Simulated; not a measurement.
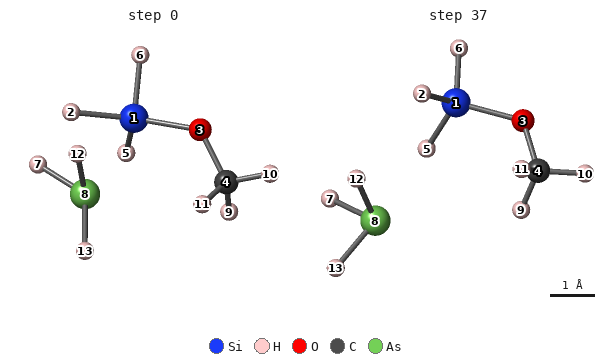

The structure of CH9AsOSi (started from a transition state, displaced along its imaginary mode) before (left) and after (right) a relaxation, at one scale.

The picture is a ball-and-stick view, seen from a free direction.

All numbers below come from RKS PBE0-D4/def2-TZVP. Settings: force threshold 0.005 eV/Å; at most 200 steps.

**Describe what moved and what it gained.**

The energy falls by 43.1 kcal/mol in 34 accepted moves (37 points after the start). The largest force component goes from 2 to 0.0031 eV/Å. The line search rejected the trial steps at points 13, 19, 36 of the run, counted from 0. The forces were under the threshold at step 28 (counted from 0), but the run went on from there. H13 moves most after the best rigid fit: 1.32 Å. By element the largest moves are H 1.32 Å, As 0.82 Å, O 0.68 Å, Si 0.58 Å, C 0.32 Å. Some distances before and after: Si1–As8 2.617 → 3.975 Å, H2–As8 2.236 → 3.277 Å, As8–H13 1.621 → 1.522 Å, H7–As8 1.464 → 1.520 Å. Bond angles that change, for instance: H7–As8–H13 131.0° → 92.5°, H2–Si1–O3 141.3° → 111.3°, H2–Si1–H6 91.9° → 109.9°.

Timing: a run of the PBE0-D4/def2-TZVP calculation behind this (13 atoms in its input) took 81 s (wall time) on 8 threads of Arm Neoverse V1. The command was `dft run in.yaml --threads 8 --pin off --events-out ev --progress --plain --max-ram 19148MiB`. The host was shared with other jobs. The program was a development build.
